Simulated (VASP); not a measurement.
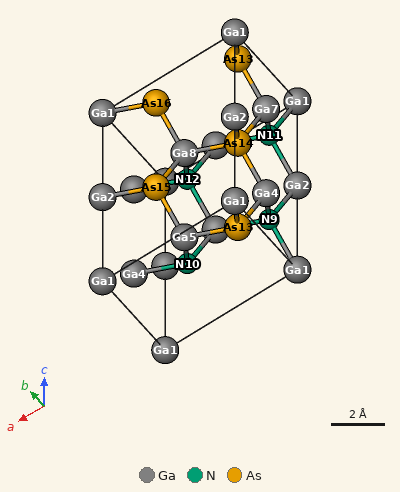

The structure as given in the input (ball-and-stick view of the cell of the calculation, seen at an oblique angle; atoms are numbered from 1 in the order of the input).

Ga2AsN: geometry relaxation (part 1 of 6)

- system: Ga2AsN (Cm, 16 atoms in the cell)
- method: Kohn-Sham DFT of a periodic cell, LDA, VASP PAW LDA potentials, recommended, no spin polarisation (VASP 6.6.1)

### OSZICAR
```
N       E                     dE             d eps       ncg     rms          rms(c)
DAV:   1     0.137970528295E+04    0.13797E+04   -0.45019E+04  1512   0.193E+03
DAV:   2     0.217098619520E+03   -0.11626E+04   -0.11142E+04  1464   0.551E+02
DAV:   3    -0.622060890535E+02   -0.27930E+03   -0.26028E+03  1776   0.189E+02
DAV:   4    -0.894905230278E+02   -0.27284E+02   -0.26606E+02  1664   0.603E+01
DAV:   5    -0.914347164394E+02   -0.19442E+01   -0.19333E+01  2016   0.160E+01    0.158E+01
DAV:   6    -0.844365651332E+02    0.69982E+01   -0.28703E+01  2192   0.375E+01    0.813E+00
DAV:   7    -0.839789444468E+02    0.45762E+00   -0.59449E+00  1608   0.948E+00    0.521E+00
DAV:   8    -0.838505338466E+02    0.12841E+00   -0.28778E+00  1768   0.814E+00    0.223E+00
DAV:   9    -0.837209122487E+02    0.12962E+00   -0.48981E-01  1864   0.619E+00    0.965E-01
DAV:  10    -0.837285396962E+02   -0.76274E-02   -0.96238E-02  1560   0.243E+00    0.473E-01
DAV:  11    -0.837292967939E+02   -0.75710E-03   -0.16880E-02  1960   0.173E+00    0.241E-01
DAV:  12    -0.837290174324E+02    0.27936E-03   -0.60395E-03  1896   0.687E-01    0.951E-02
DAV:  13    -0.837291394111E+02   -0.12198E-03   -0.14123E-03  1720   0.349E-01    0.220E-02
DAV:  14    -0.837291635370E+02   -0.24126E-04   -0.35348E-04  1880   0.184E-01    0.262E-02
DAV:  15    -0.837291707269E+02   -0.71899E-05   -0.10934E-04  1720   0.976E-02    0.180E-02
DAV:  16    -0.837291734000E+02   -0.26731E-05   -0.41509E-05  1992   0.418E-02    0.127E-02
DAV:  17    -0.837291735196E+02   -0.11958E-06   -0.73447E-06  1920   0.285E-02    0.734E-03
DAV:  18    -0.837291733231E+02    0.19651E-06   -0.58884E-06  1936   0.155E-02    0.315E-03
DAV:  19    -0.837291732068E+02    0.11632E-06   -0.59341E-07  1520   0.128E-02    0.198E-03
DAV:  20    -0.837291731256E+02    0.81149E-07   -0.17985E-07   968   0.830E-03
   1 F= -.83729173E+02 E0= -.83729173E+02  d E =-.837292E+02
       N       E                     dE             d eps       ncg     rms          rms(c)
DAV:   1    -0.755041234880E+02    0.82250E+01   -0.18819E+03  1736   0.232E+02    0.148E+01
DAV:   2    -0.926103390497E+02   -0.17106E+02   -0.21148E+02  1816   0.768E+01    0.126E+01
DAV:   3    -0.905711723121E+02    0.20392E+01   -0.18452E+01  1664   0.455E+01    0.770E+00
DAV:   4    -0.894249872872E+02    0.11462E+01   -0.44007E+00  2032   0.385E+01    0.326E+00
DAV:   5    -0.894876835121E+02   -0.62696E-01   -0.33914E+00  2064   0.145E+01    0.120E+00
DAV:   6    -0.895292550246E+02   -0.41572E-01   -0.69607E-01  1640   0.595E+00    0.524E-01
DAV:   7    -0.895344849807E+02   -0.52300E-02   -0.10472E-01  1544   0.441E+00    0.268E-01
DAV:   8    -0.895357420362E+02   -0.12571E-02   -0.30663E-02  1976   0.208E+00    0.111E-01
DAV:   9    -0.895362047755E+02   -0.46274E-03   -0.92428E-03  2184   0.840E-01    0.322E-02
DAV:  10    -0.895365353818E+02   -0.33061E-03   -0.35610E-03  1584   0.546E-01    0.369E-02
DAV:  11    -0.895365220144E+02    0.13367E-04   -0.33577E-04  1672   0.473E-01    0.223E-02
DAV:  12    -0.895365190410E+02    0.29734E-05   -0.16942E-04  1912   0.118E-01    0.111E-02
DAV:  13    -0.895365198232E+02   -0.78221E-06   -0.36076E-05  1960   0.473E-02    0.751E-03
DAV:  14    -0.895365184699E+02    0.13533E-05   -0.74732E-06  1944   0.619E-02    0.401E-03
DAV:  15    -0.895365180412E+02    0.42872E-06   -0.34067E-06  2040   0.247E-02    0.823E-04
DAV:  16    -0.895365181760E+02   -0.13474E-06   -0.14507E-06  1680   0.924E-03    0.138E-03
DAV:  17    -0.895365182304E+02   -0.54424E-07   -0.65023E-07  1248   0.100E-02
   2 F= -.89536518E+02 E0= -.89536515E+02  d E =-.580735E+01
       N       E                     dE             d eps       ncg     rms          rms(c)
DAV:   1    -0.900505580368E+02   -0.51404E+00   -0.26893E+02  1752   0.700E+01    0.785E+00
DAV:   2    -0.902658580576E+02   -0.21530E+00   -0.13833E+01  1528   0.284E+01    0.379E+00
DAV:   3    -0.900989169670E+02    0.16694E+00   -0.23826E+00  2128   0.202E+01    0.181E+00
DAV:   4    -0.901014408613E+02   -0.25239E-02   -0.78467E-01  1768   0.941E+00    0.681E-01
DAV:   5    -0.901243440061E+02   -0.22903E-01   -0.32610E-01  1672   0.469E+00    0.206E-01
DAV:   6    -0.901268696394E+02   -0.25256E-02   -0.46348E-02  1648   0.301E+00    0.935E-02
DAV:   7    -0.901278747123E+02   -0.10051E-02   -0.14044E-02  1824   0.137E+00    0.602E-02
DAV:   8    -0.901284230211E+02   -0.54831E-03   -0.65369E-03  2288   0.598E-01    0.397E-02
DAV:   9    -0.901284712292E+02   -0.48208E-04   -0.68673E-04  1640   0.159E-01    0.203E-02
DAV:  10    -0.901284642198E+02    0.70094E-05   -0.50824E-05  1744   0.205E-01    0.706E-03
DAV:  11    -0.901284688003E+02   -0.45805E-05   -0.61570E-05  1584   0.978E-02    0.390E-03
DAV:  12    -0.901284694066E+02   -0.60621E-06   -0.10653E-05  1744   0.416E-02    0.200E-03
DAV:  13    -0.901284697059E+02   -0.29938E-06   -0.35276E-06  1816   0.114E-02    0.149E-03
DAV:  14    -0.901284696844E+02    0.21540E-07   -0.26562E-07  1056   0.815E-03
   3 F= -.90128470E+02 E0= -.90127666E+02  d E =-.639930E+01
       N       E                     dE             d eps       ncg     rms          rms(c)
DAV:   1    -0.902636723553E+02   -0.13520E+00   -0.27733E+02  1656   0.105E+02    0.110E+01
DAV:   2    -0.911185556439E+02   -0.85488E+00   -0.43615E+01  1672   0.527E+01    0.460E+00
DAV:   3    -0.908905688445E+02    0.22799E+00   -0.49884E+00  2136   0.155E+01    0.245E+00
DAV:   4    -0.908048403362E+02    0.85729E-01   -0.62648E-01  1792   0.802E+00    0.119E+00
DAV:   5    -0.907847977737E+02    0.20043E-01   -0.16010E-01  1920   0.576E+00    0.537E-01
DAV:   6    -0.907846531847E+02    0.14459E-03   -0.76571E-02  1744   0.315E+00    0.278E-01
DAV:   7    -0.907870417090E+02   -0.23885E-02   -0.31183E-02  1824   0.129E+00    0.246E-01
DAV:   8    -0.907870469117E+02   -0.52026E-05   -0.41486E-03  1904   0.103E+00    0.178E-01
DAV:   9    -0.907868594273E+02    0.18748E-03   -0.99259E-04  2216   0.732E-01    0.506E-02
DAV:  10    -0.907869215257E+02   -0.62098E-04   -0.10462E-03  1984   0.215E-01    0.199E-02
DAV:  11    -0.907869279540E+02   -0.64283E-05   -0.13921E-04  1736   0.892E-02    0.138E-02
DAV:  12    -0.907869258242E+02    0.21298E-05   -0.11679E-05  1944   0.632E-02    0.917E-03
DAV:  13    -0.907869243036E+02    0.15206E-05   -0.66758E-06  2720   0.697E-02    0.388E-03
DAV:  14    -0.907869240193E+02    0.28429E-06   -0.35578E-06  1808   0.462E-02    0.190E-03
DAV:  15    -0.907869245104E+02   -0.49113E-06   -0.51934E-06  1544   0.145E-02    0.129E-03
DAV:  16    -0.907869245246E+02   -0.14177E-07   -0.39752E-07  1200   0.561E-03
   4 F= -.90786925E+02 E0= -.90785518E+02  d E =-.658455E+00
       N       E                     dE             d eps       ncg     rms          rms(c)
DAV:   1    -0.908139650003E+02   -0.27040E-01   -0.40360E+00  1680   0.105E+01    0.136E+00
DAV:   2    -0.908054001241E+02    0.85649E-02   -0.37140E-01  1600   0.568E+00    0.632E-01
DAV:   3    -0.908016687802E+02    0.37313E-02   -0.61307E-02  1928   0.362E+00    0.352E-01
DAV:   4    -0.907987192656E+02    0.29495E-02   -0.15047E-02  1760   0.248E+00    0.145E-01
DAV:   5    -0.907990190928E+02   -0.29983E-03   -0.10364E-02  2368   0.743E-01    0.684E-02
DAV:   6    -0.907991816476E+02   -0.16255E-03   -0.24815E-03  1536   0.501E-01    0.368E-02
DAV:   7    -0.907991762547E+02    0.53928E-05   -0.36372E-04  1712   0.360E-01    0.199E-02
DAV:   8    -0.907991864041E+02   -0.10149E-04   -0.19244E-04  2144   0.104E-01    0.897E-03
DAV:   9    -0.907991889811E+02   -0.25771E-05   -0.44012E-05  1744   0.638E-02    0.359E-03
DAV:  10    -0.907991889632E+02    0.17983E-07   -0.53713E-06  1816   0.375E-02    0.199E-03
DAV:  11    -0.907991891228E+02   -0.15960E-06   -0.24385E-06  1576   0.148E-02    0.110E-03
DAV:  12    -0.907991891665E+02   -0.43732E-07   -0.67588E-07  1248   0.884E-03
   5 F= -.90799189E+02 E0= -.90797817E+02  d E =-.670719E+00
       N       E                     dE             d eps       ncg     rms          rms(c)
DAV:   1    -0.916843319075E+02   -0.88514E+00   -0.88989E+01  1608   0.549E+01    0.773E+00
DAV:   2    -0.912055594652E+02    0.47877E+00   -0.11182E+01  1712   0.324E+01    0.348E+00
DAV:   3    -0.910241446946E+02    0.18141E+00   -0.17236E+00  1952   0.121E+01    0.137E+00
DAV:   4    -0.909931138433E+02    0.31031E-01   -0.30709E-01  1768   0.647E+00    0.579E-01
DAV:   5    -0.909926372844E+02    0.47656E-03   -0.12213E-01  1912   0.362E+00    0.247E-01
DAV:   6    -0.909941202943E+02   -0.14830E-02   -0.37416E-02  1712   0.242E+00    0.160E-01
DAV:   7    -0.909947683273E+02   -0.64803E-03   -0.10125E-02  2064   0.108E+00    0.114E-01
DAV:   8    -0.909949249514E+02   -0.15662E-03   -0.30794E-03  1736   0.624E-01    0.820E-02
DAV:   9    -0.909949186478E+02    0.63037E-05   -0.95795E-04  1968   0.429E-01    0.259E-02
DAV:  10    -0.909949688187E+02   -0.50171E-04   -0.60770E-04  1904   0.167E-01    0.143E-02
DAV:  11    -0.909949723129E+02   -0.34943E-05   -0.68849E-05  2008   0.888E-02    0.554E-03
DAV:  12    -0.909949731263E+02   -0.81338E-06   -0.16456E-05  1744   0.568E-02    0.343E-03
DAV:  13    -0.909949735085E+02   -0.38223E-06   -0.57811E-06  2000   0.238E-02    0.265E-03
DAV:  14    -0.909949735423E+02   -0.33764E-07   -0.79501E-07  1312   0.148E-02
   6 F= -.90994974E+02 E0= -.90993635E+02  d E =-.195784E+00
       N       E                     dE             d eps       ncg     rms          rms(c)
DAV:   1    -0.910135545336E+02   -0.18581E-01   -0.19737E+00  1608   0.884E+00    0.112E+00
DAV:   2    -0.910061905528E+02    0.73640E-02   -0.27142E-01  1656   0.519E+00    0.536E-01
DAV:   3    -0.910022234316E+02    0.39671E-02   -0.41776E-02  1944   0.314E+00    0.233E-01
DAV:   4    -0.910013728766E+02    0.85056E-03   -0.12462E-02  1664   0.194E+00    0.990E-02
DAV:   5    -0.910016332758E+02   -0.26040E-03   -0.67362E-03  2056   0.483E-01    0.663E-02
DAV:   6    -0.910016040204E+02    0.29255E-04   -0.75026E-04  1768   0.381E-01    0.452E-02
DAV:   7    -0.910015793720E+02    0.24648E-04   -0.12103E-04  1848   0.294E-01    0.213E-02
DAV:   8    -0.910015823398E+02   -0.29678E-05   -0.10470E-04  1784   0.676E-02    0.609E-03
DAV:   9    -0.910015824708E+02   -0.13095E-06   -0.19004E-05  1704   0.555E-02    0.305E-03
DAV:  10    -0.910015826877E+02   -0.21687E-06   -0.59077E-06  1864   0.348E-02    0.215E-03
DAV:  11    -0.910015827513E+02   -0.63625E-07   -0.18526E-06  1624   0.140E-02    0.135E-03
DAV:  12    -0.910015826951E+02    0.56221E-07   -0.21270E-07  1024   0.236E-02
   7 F= -.91001583E+02 E0= -.91000184E+02  d E =-.202394E+00
       N       E                     dE             d eps       ncg     rms          rms(c)
DAV:   1    -0.910275068930E+02   -0.25924E-01   -0.15595E+01  1512   0.175E+01    0.168E+00
DAV:   2    -0.910575068868E+02   -0.30000E-01   -0.99347E-01  1592   0.852E+00    0.800E-01
DAV:   3    -0.910552416190E+02    0.22653E-02   -0.17458E-01  1792   0.566E+00    0.386E-01
DAV:   4    -0.910534992954E+02    0.17423E-02   -0.40786E-02  1792   0.376E+00    0.149E-01
DAV:   5    -0.910556872784E+02   -0.21880E-02   -0.27545E-02  2024   0.857E-01    0.777E-02
DAV:   6    -0.910557212663E+02   -0.33988E-04   -0.15155E-03  1624   0.511E-01    0.523E-02
DAV:   7    -0.910557023070E+02    0.18959E-04   -0.26714E-04  1664   0.305E-01    0.236E-02
DAV:   8    -0.910557071877E+02   -0.48807E-05   -0.12496E-04  1928   0.122E-01    0.757E-03
DAV:   9    -0.910557098834E+02   -0.26957E-05   -0.40249E-05  1736   0.492E-02    0.553E-03
DAV:  10    -0.910557100257E+02   -0.14224E-06   -0.63215E-06  1808   0.346E-02    0.416E-03
DAV:  11    -0.910557100860E+02   -0.60303E-07   -0.25779E-06  1760   0.201E-02    0.227E-03
DAV:  12    -0.910557101056E+02   -0.19601E-07   -0.10126E-06  1472   0.141E-02    0.822E-04
DAV:  13    -0.910557101515E+02   -0.45973E-07   -0.57351E-07  1344   0.529E-03
   8 F= -.91055710E+02 E0= -.91054942E+02  d E =-.541275E-01
       N       E                     dE             d eps       ncg     rms          rms(c)
DAV:   1    -0.910566879103E+02   -0.97780E-03   -0.16510E+00  1496   0.558E+00    0.543E-01
DAV:   2    -0.910595474049E+02   -0.28595E-02   -0.98253E-02  1632   0.263E+00    0.260E-01
DAV:   3    -0.910591488875E+02    0.39852E-03   -0.17004E-02  1792   0.165E+00    0.120E-01
DAV:   4    -0.910589683416E+02    0.18055E-03   -0.36193E-03  1608   0.125E+00    0.435E-02
DAV:   5    -0.910591954808E+02   -0.22714E-03   -0.27916E-03  2136   0.279E-01    0.242E-02
DAV:   6    -0.910591975283E+02   -0.20475E-05   -0.13623E-04  1680   0.120E-01    0.156E-02
DAV:   7    -0.910591948088E+02    0.27195E-05   -0.14804E-05  1880   0.615E-02    0.684E-03
DAV:   8    -0.910591944272E+02    0.38164E-06   -0.64068E-06  1768   0.491E-02    0.179E-03
DAV:   9    -0.910591947483E+02   -0.32109E-06   -0.37182E-06  1728   0.120E-02    0.115E-03
DAV:  10    -0.910591947878E+02   -0.39563E-07   -0.65256E-07  1248   0.809E-03
   9 F= -.91059195E+02 E0= -.91058751E+02  d E =-.576121E-01
       N       E                     dE             d eps       ncg     rms          rms(c)
DAV:   1    -0.910872919680E+02   -0.28097E-01   -0.12465E+01  1616   0.139E+01    0.134E+00
DAV:   2    -0.911070745566E+02   -0.19783E-01   -0.53034E-01  1864   0.481E+00    0.725E-01
DAV:   3    -0.910984482967E+02    0.86263E-02   -0.57190E-02  1824   0.199E+00    0.242E-01
DAV:   4    -0.910980296175E+02    0.41868E-03   -0.99161E-03  1584   0.179E+00    0.740E-02
DAV:   5    -0.910983974609E+02   -0.36784E-03   -0.49693E-03  1576   0.790E-01    0.363E-02
DAV:   6    -0.910984960091E+02   -0.98548E-04   -0.15002E-03  1760   0.476E-01    0.165E-02
DAV:   7    -0.910985245775E+02   -0.28568E-04   -0.37805E-04  1768   0.217E-01    0.975E-03
DAV:   8    -0.910985342192E+02   -0.96417E-05   -0.12298E-04  1976   0.115E-01    0.646E-03
DAV:   9    -0.910985376148E+02   -0.33956E-05   -0.43007E-05  1656   0.631E-02    0.374E-03
DAV:  10    -0.910985383143E+02   -0.69954E-06   -0.10270E-05  1720   0.384E-02    0.167E-03
DAV:  11    -0.910985388131E+02   -0.49878E-06   -0.60187E-06  1376   0.264E-02    0.109E-03
DAV:  12    -0.910985390265E+02   -0.21344E-06   -0.25927E-06  1728   0.130E-02    0.554E-04
DAV:  13    -0.910985390438E+02   -0.17317E-07   -0.25651E-07  1008   0.411E-03
  10 F= -.91098539E+02 E0= -.91098539E+02  d E =-.393443E-01
       N       E                     dE             d eps       ncg     rms          rms(c)
DAV:   1    -0.910999376811E+02   -0.13987E-02   -0.10969E+00  1600   0.417E+00    0.400E-01
DAV:   2    -0.911017048103E+02   -0.17671E-02   -0.47653E-02  1840   0.150E+00    0.213E-01
DAV:   3    -0.911009720807E+02    0.73273E-03   -0.52371E-03  1920   0.558E-01    0.684E-02
DAV:   4    -0.911009401527E+02    0.31928E-04   -0.84198E-04  1576   0.495E-01    0.212E-02
DAV:   5    -0.911009676212E+02   -0.27469E-04   -0.38614E-04  1544   0.250E-01    0.112E-02
DAV:   6    -0.911009765552E+02   -0.89340E-05   -0.13935E-04  1752   0.150E-01    0.497E-03
DAV:   7    -0.911009797502E+02   -0.31950E-05   -0.39580E-05  1880   0.624E-02    0.308E-03
DAV:   8    -0.911009804697E+02   -0.71955E-06   -0.97523E-06  1688   0.362E-02    0.197E-03
DAV:   9    -0.911009807229E+02   -0.25314E-06   -0.35538E-06  1312   0.195E-02    0.852E-04
DAV:  10    -0.911009808522E+02   -0.12933E-06   -0.14983E-06  1608   0.102E-02    0.508E-04
DAV:  11    -0.911009808752E+02   -0.23007E-07   -0.28303E-07  1000   0.500E-03
  11 F= -.91100981E+02 E0= -.91100981E+02  d E =-.417861E-01
       N       E                     dE             d eps       ncg     rms          rms(c)
DAV:   1    -0.911055531156E+02   -0.45723E-02   -0.59608E+00  1504   0.943E+00    0.743E-01
DAV:   2    -0.911189321321E+02   -0.13379E-01   -0.25958E-01  1952   0.350E+00    0.422E-01
DAV:   3    -0.911159018587E+02    0.30303E-02   -0.34135E-02  1792   0.226E+00    0.157E-01
DAV:   4    -0.911157279932E+02    0.17387E-03   -0.79905E-03  1584   0.183E+00    0.438E-02
DAV:   5    -0.911162722382E+02   -0.54424E-03   -0.58525E-03  1952   0.475E-01    0.358E-02
DAV:   6    -0.911162774443E+02   -0.52061E-05   -0.58242E-04  1824   0.337E-01    0.166E-02
DAV:   7    -0.911162835162E+02   -0.60718E-05   -0.12927E-04  1976   0.142E-01    0.561E-03
DAV:   8    -0.911162862010E+02   -0.26849E-05   -0.35729E-05  1656   0.590E-02    0.359E-03
DAV:   9    -0.911162868425E+02   -0.64152E-06   -0.91493E-06  1832   0.328E-02    0.206E-03
DAV:  10    -0.911162869747E+02   -0.13213E-06   -0.24166E-06  1360   0.240E-02    0.747E-04
DAV:  11    -0.911162870854E+02   -0.11073E-06   -0.13357E-06  1336   0.114E-02    0.276E-04
DAV:  12    -0.911162871136E+02   -0.28198E-07   -0.29416E-07  1024   0.355E-03
  12 F= -.91116287E+02 E0= -.91116287E+02  d E =-.153062E-01
       N       E                     dE             d eps       ncg     rms          rms(c)
DAV:   1    -0.911163420260E+02   -0.54941E-04   -0.98369E-02  1520   0.121E+00    0.949E-02
DAV:   2    -0.911165229940E+02   -0.18097E-03   -0.38516E-03  1808   0.431E-01    0.542E-02
DAV:   3    -0.911164759133E+02    0.47081E-04   -0.61112E-04  1824   0.308E-01    0.198E-02
DAV:   4    -0.911164741307E+02    0.17826E-05   -0.14894E-04  1600   0.249E-01    0.557E-03
DAV:   5    -0.911164850813E+02   -0.10951E-04   -0.11643E-04  2120   0.624E-02    0.458E-03
DAV:   6    -0.911164848744E+02    0.20689E-06   -0.66426E-06  1800   0.370E-02    0.222E-03
DAV:   7    -0.911164848409E+02    0.33448E-07   -0.11653E-06  1672   0.168E-02    0.683E-04
DAV:   8    -0.911164848842E+02   -0.43237E-07   -0.56966E-07  1272   0.772E-03
```

The LDA cell relaxation behind this (16 atoms in its input) took 3.9 min of wall time on 8 MPI ranks of Intel Xeon Platinum 8488C (Sapphire Rapids). Command: `mpirun -np 8 vasp_std > vasp.out`. The host was shared, so the time is rough.
